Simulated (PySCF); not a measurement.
C6H9FO

The calculation's input:

```
{"job": {"xc": "PBE0", "basis": "pcSseg-1", "kind": "nmr", "pop": true}, "charge": 0, "multiplicity": 1}
O      2.019338     1.614186    -0.559089
C      1.224445     0.909305     0.010981
C     -0.055025     1.392893     0.642234
C     -1.246465     0.713526    -0.050870
C     -1.111295    -0.806329    -0.060639
C      0.214614    -1.251948    -0.672615
C      1.383065    -0.608388     0.055177
F      1.358034    -1.009881     1.380086
H     -0.098501     2.488051     0.568219
H     -0.039438     1.106773     1.707518
H     -1.309490     1.083742    -1.089229
H     -2.182994     1.014469     0.443933
H     -1.949868    -1.259047    -0.611927
H     -1.168636    -1.189091     0.971590
H      0.326845    -2.347131    -0.633729
H      0.269714    -0.958624    -1.735354
H      2.358658    -0.880479    -0.376197
```

Run with:

```sh
OMP_NUM_THREADS=1 python ens_run.py task.json out
```

Geometry: PBE0-D3(BJ)/def2-SVP.

Method: PySCF 2.14.0, PBE0/pcSseg-1, SCF density, gas phase, non-relativistic.

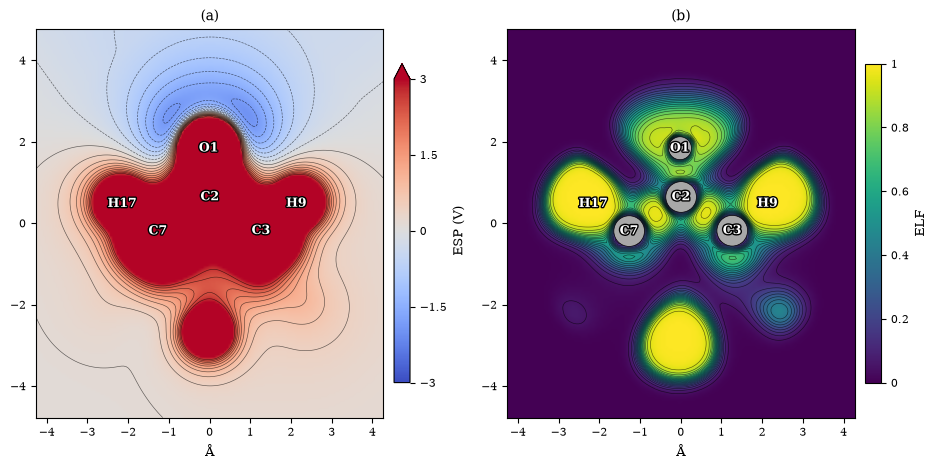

Figure 1. (a) molecular electrostatic potential; (b) ELF on the plane of atoms C2, C7 and H17. Grey discs cover the atomic cores in the ELF map.

Question: Interpret the plot.

Answer: The section cuts through O, C and H sites. C–O (1.21 Å): the ELF peaks at about 0.85 between the atoms; a multiple bond. C–C (1.51 Å): the ELF peaks at about 0.95 between the atoms (a shared electron pair). C–H (1.10 Å): the ELF climbs to about 1 towards the hydrogen, as it does in any bond to H: a covalent bond by its length. The ELF also peaks beside O1, away from the bonds: lone-pair regions. In this plane, outside the dense part of the molecule, the potential is most negative (−2.0 V) near O1.

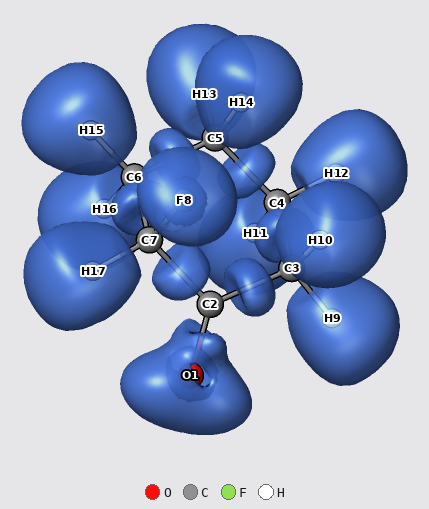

Figure 2. Isosurface of the ELF at 0.75 (blue), seen at a tilt. Core shells and regions of very low density are left out.

Question: Identify the bonds, lone pairs and shells in this picture.

Answer: The surface consists of six regions between bonded C–C atoms (shared pairs), nine regions around hydrogen nuclei, one region on F in which the atom's valence shell and bonds are merged and one region on O in which the atom's valence shell and bonds are merged.


 C–F (1.38 Å): the ELF peaks at about 0.80 between the atoms (a shared but strongly polarised pair).

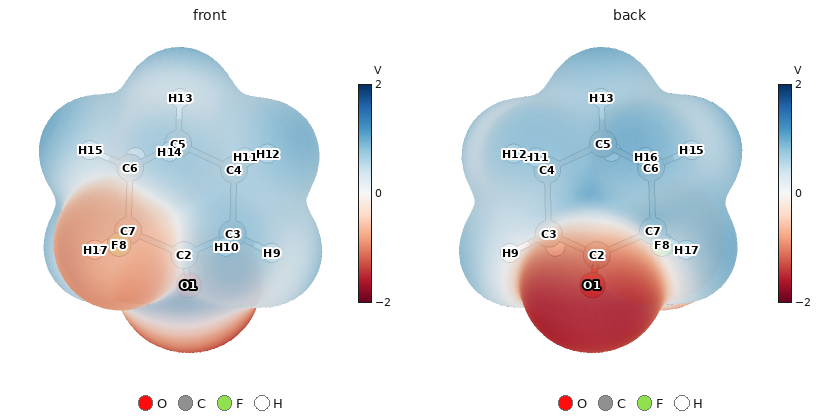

Figure 3. The electrostatic potential painted on the density surface at 0.002 e/bohr³, seen from the front and from behind; red is negative and blue positive.

Question: Which sites attract a positive test charge, and which a negative one?

Answer: A positive charge is drawn to the negative regions and a negative charge to the positive ones. The most negative region (about −1.6 V) lies over O1, the most positive (about +0.9 V) over the C and H atoms. O1 is a likely acceptor of a hydrogen bond.

Question: How polar is the molecule by this calculation?

Answer: Its dipole moment is 2.82 D.

Cost: a run of the PBE0/pcSseg-1 NMR shielding calculation behind this (17 atoms in its input) took 31 s of wall time on one thread of Arm Neoverse V1, with a peak memory of 0.98 GiB. The host was shared with other jobs, which can slow a run.
